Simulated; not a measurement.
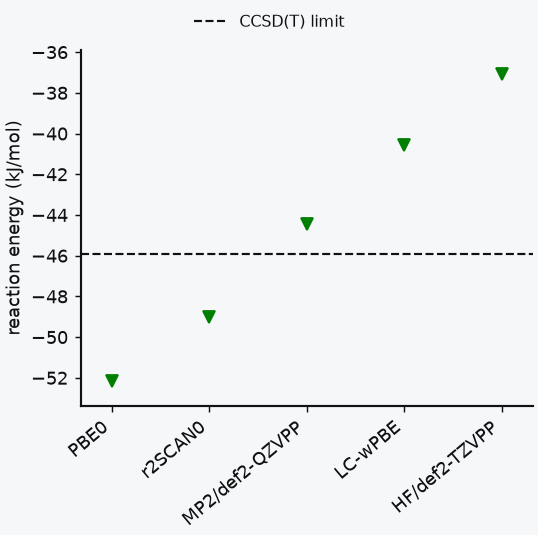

Electronic reaction energy of SnNH₃ClF ([NH2][SnH]([F])[Cl]) + GeH₄ ([GeH4]) → SnGeH₄ClF ([F][SnH]([Cl])[GeH3]) + NH₃ (N) (SMILES in brackets) at several levels (functionals in def2-TZVPP unless a basis is named), isolated molecules at PBE0-D4 triple-zeta geometries, minima by their frequencies, no zero-point or thermal terms. The line is frozen-core CCSD(T) at the basis limit (MP2 extrapolated from triple and quadruple zeta, plus CCSD(T) less MP2 in a smaller set). The distance of MP2/def2-QZVPP to the limit includes basis error. Core potentials past Kr. The limit lies 6.1 kJ/mol from CCSD(T)/def2-TZVPP, so the line itself is uncertain by a part of that.

**Which level comes closest to the line (CCSD(T) limit), and which misses most?**

Closest MP2/def2-QZVPP (−44.5 kJ/mol), against −45.9 kJ/mol; farthest HF/def2-TZVPP (−37.1 kJ/mol).

**What do zero-point energy and temperature add?**

Zero-point change 7.3 kJ/mol; at 298.15 K and 1 bar the CCSD(T) limit plus thermal terms gives an enthalpy of reaction of −36.1 and a free energy of −40.7 kJ/mol (harmonic PBE0-D4 modes, ideal gas).

Note: no scalar relativity up to krypton; outer-core shells are correlated without core-valence functions, which makes the correlated values less sure; spin-orbit coupling is left out, and with Sn it can shift these values.
